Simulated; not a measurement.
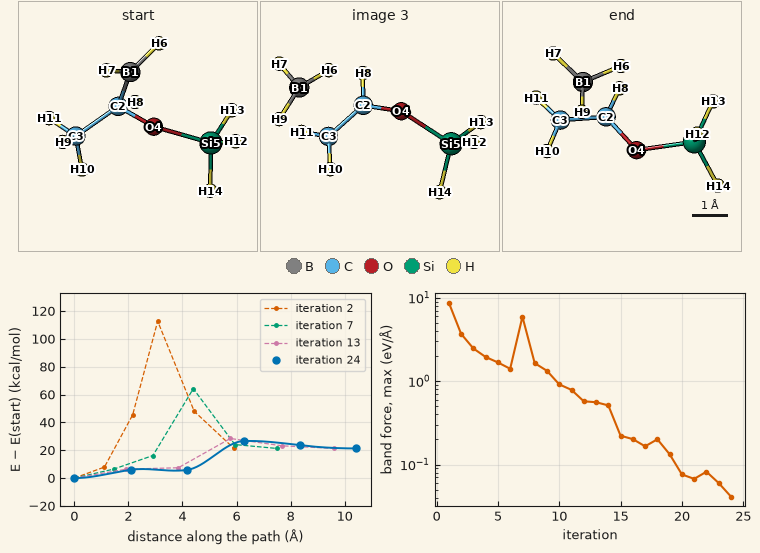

A search for the minimum-energy path of C2H9BOSi by the nudged elastic band. Images are numbered from 0 (start) to 5 (end). The plot follows the band through its iterations. Style: ball-and-stick. Shown at a tilt.

Method: RKS B3LYP-D4/6-31G. Run with 4 movable images; no climbing image; force threshold 0.05 eV/Å; iteration limit 47; starting path through a guess of the saddle point.

How did the profile develop, and is the result final?

The run is converged, with reservations. The band converged in 24 iterations. The largest component of the band force went from 8.7 to 0.041 eV/Å. No image climbed, so unless symmetry puts the highest image on the saddle point, the true maximum along this path can be higher. The first iteration put the highest image at 154.1 kcal/mol. The highest point, image 3, lies 26.6 kcal/mol above the start and 5.3 kcal/mol above the end; the end is at +21.3 kcal/mol relative to the start.

Cost: 5.7 min on 1 thread of Arm Neoverse V2 (shared host), peak memory 0.15 GiB.
